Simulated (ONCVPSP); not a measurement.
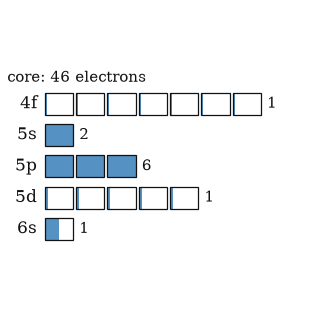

The valence shells of the reference configuration: a box for each of the 2l + 1 orbitals, shaded by the share of the shell that is filled, with the electron count at the right. The shells are those of the unaltered input.

# Run report: Ce, pseudopotential generation

- system: cerium (Ce, Z = 58), core [Kr] 4d10, reference valence 4f1 5s2 5p6 5d1 6s1 (an ion of charge +1), valence charge 12. (This line and the method describe the unaltered input from which the odd one was made.)
- method: ONCV potential, PW91, scalar-relativistic, made with ONCVPSP 4.0.1

### The input
```
# ATOM AND REFERENCE CONFIGURATION
# atsym  z   nc   nv     iexc    psfile
  Ce 58.00    9    5  -109134      upf
#
#   n    l    f
    1    0    2.00
    2    0    2.00
    2    1    6.00
    3    0    2.00
    3    1    6.00
    3    2   10.00
    4    0    2.00
    4    1    6.00
    4    2   10.00
    4    3    1.00
    5    0    2.00
    5    1    6.00
    5    2    1.00
    6    0    1.00
#
# PSEUDOPOTENTIAL AND OPTIMIZATION
# lmax
    3
#
#   l,   rc,      ep,       ncon, nbas, qcut
    0    2.90    0.00    4    7    4.60
    1    1.65    0.00    4    8    5.80
    2    2.85    0.00    4    8    6.00
    3    1.30    0.00    3    8   14.80
#
# LOCAL POTENTIAL
# lloc, lpopt,  rc(5),   dvloc0
    4    4    0.85   -1.00
#
# VANDERBILT-KLEINMAN-BYLANDER PROJECTORs
# l, nproj, debl
    0    2    1.70
    1    1    1.60
    2    2    2.10
    3    1    3.30
#
# MODEL CORE CHARGE
# icmod, fcfact, rcfact
    3    0.00    0.00
#
# LOG DERIVATIVE ANALYSIS
# epsh1, epsh2, depsh
   -3.00    5.00    0.02
#
# OUTPUT GRID
# rlmax, drl
    6.00    0.01
#
# TEST CONFIGURATIONS
# ncnf
    4
# nvcnf
#   n    l    f
    5
    4    3    1.00
    5    0    2.00
    5    1    6.00
    5    2    1.00
    6    0    2.00
#
    5
    4    3    1.00
    5    0    2.00
    5    1    6.00
    5    2    1.00
    6    0    0.00
#
    5
    4    3    1.00
    5    0    2.00
    5    1    6.00
    5    2    0.00
    6    0    0.00
#
    5
    4    3    1.00
    5    0    2.00
    5    1    6.00
    5    2    2.00
    6    0    0.00
#
```

Run as:
```bash
oncvpsp.x < Ce.dat > Ce.out
```

### Log (extracts)
```
ONCVPSP  (Optimized Norm-Conservinng Vanderbilt PSeudopotential)
scalar-relativistic version 4.0.1

ONCVPSP  (Optimized Norm-Conservinng Vanderbilt PSeudopotential)
scalar-relativistic version 4.0.1 03/01/2019

While it is not required under the terms of the GNU GPL, it is
suggested that you cite D. R. Hamann, Phys. Rev. B 88, 085117 (2013)
in any publication utilizing these pseudopotentials.

test_data: must have fcfact>0.0 for icmod= 1 or 3
test_data: must have rcfact>0.0 for icmod= 3
ERROR: test_data found   2 ERROR; stopping
```

### Outcome

```tsv
quantity	value
outcome	refused by the program
hardware	1 CPU thread, shared host
```

### What went wrong

One thing in this input was made wrong on purpose: model core set to icmod 3, fcfact 0.00, rcfact 0.00. The generator stopped with the message “test_data: must have fcfact>0.0 for icmod= 1 or 3”.

Time and hardware: the ONCVPSP run behind this lasted 0.01 s of wall time on one thread (processor not recorded).
